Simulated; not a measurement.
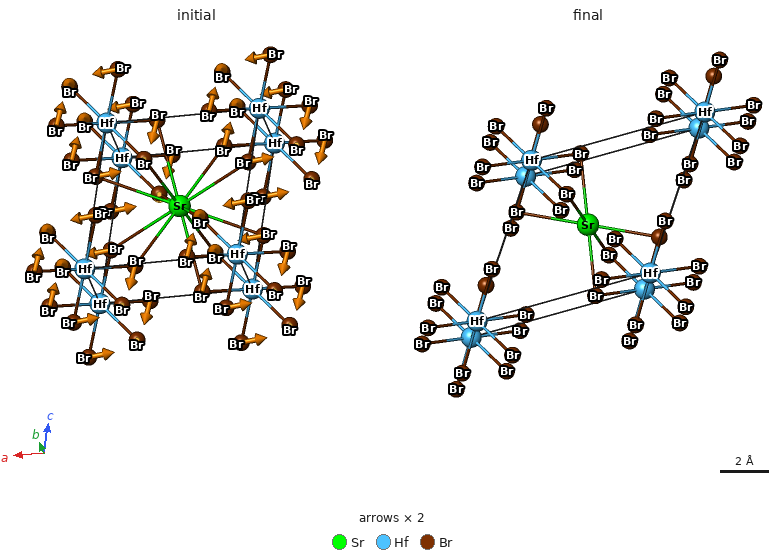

The structure of a crystal of SrHfBr6 (built on the LaAlH6-166 type type) before (left) and after (right) a relaxation, at one scale. The orange arrows give the displacements (the part carried along by the change of the cell is left out), magnified 2 times.

A ball-and-stick model of the cell of the calculation, seen from a free direction.

Computed with DFT, PBEsol, plane waves, PAW. Settings: plane-wave cutoff 420 eV; k-point mesh 4 × 4 × 4; occupations fermi dirac; smearing width 0.03 eV; no spin polarisation; cell and atoms relaxed; force threshold 0.01 eV/Å; at most 120 steps.

Describe what moved and what it gained.

After 17 accepted moves (21 points after the start) the energy has fallen by 146 meV per atom. Largest force component: 0.27 eV/Å at the start, 0.0026 eV/Å at the end. Pressure: −2.75 GPa at the start and 0.01 GPa at the end. The line search rejected the trial steps at points 10, 12 of the run, counted from 0. At 2 points the geometry stayed and the basis and grid were re-selected for the new cell (energy shift of 11.3 meV per atom at most each time). The largest moves relative to the cell, 0.58 Å, are those of Br atoms. Hf and Sr stay in place. Cell: a = b = c 6.601 → 7.921 Å (+20.0 %), α 98.3° → 110.6°, β 98.3° → 110.6°, γ 98.3° → 110.6°. Volume +31.8 %. Near-neighbour distances that change, for instance: Br–Sr 3.738 → 5.418 Å, Br–Sr 3.737 → 3.050 Å, Br–Hf 2.636 → 2.606 Å. Near contacts open, among them: Br–Sr (3.74 → 5.42 Å). Bond angles that change, for instance: Br–Sr–Br 123.9° → 106.5°, Br–Sr–Br 56.1° → 73.5°, Sr–Br–Hf 96.8° → 82.3°. The space group stays R-3m (No. 166). The run took 77 s on 4 threads of Arm Neoverse V1, with other jobs on the host, peak memory 0.86 GiB.
